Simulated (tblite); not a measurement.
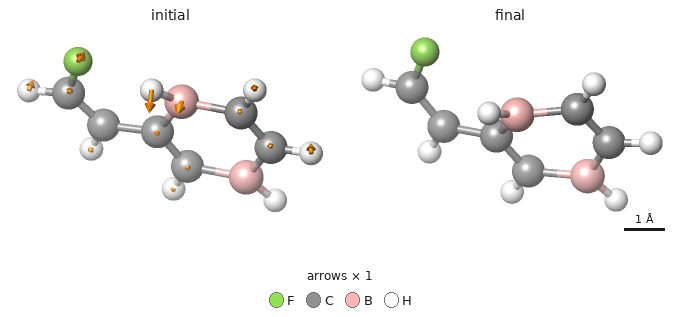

The structure of C$_{6}$H$_{7}$B$_{2}$F before (left) and after (right) a relaxation, at one scale. The orange arrows give the displacements, at their true length.

A ball-and-stick model, seen from a free direction.

Level of theory: GFN2-xTB geometry optimisation, gas phase (tblite). 

### Summarise the run.

The atom that moves furthest after the best rigid fit is an H atom (0.64 Å). By element the largest moves are H 0.64 Å, B 0.41 Å, F 0.36 Å, C 0.18 Å. Near-neighbour distances that change, for instance: B–C 1.592 → 1.543 Å, C–C 1.318 → 1.362 Å, C–C 1.294 → 1.330 Å, B–H 1.206 → 1.171 Å. Among the angles between lasting bonds that change: B–C–H 115.0° → 122.0°, B–C–H 114.9° → 120.6°, C–C–H 122.4° → 117.3°. After 78 geometry steps the energy has fallen by 10.5 kcal/mol.

Timing: the GFN2-xTB geometry optimisation behind this (16 atoms in its input) took 1.1 s of wall time on one thread of AMD EPYC, with a peak memory of 0.18 GiB. The host was shared with other jobs.
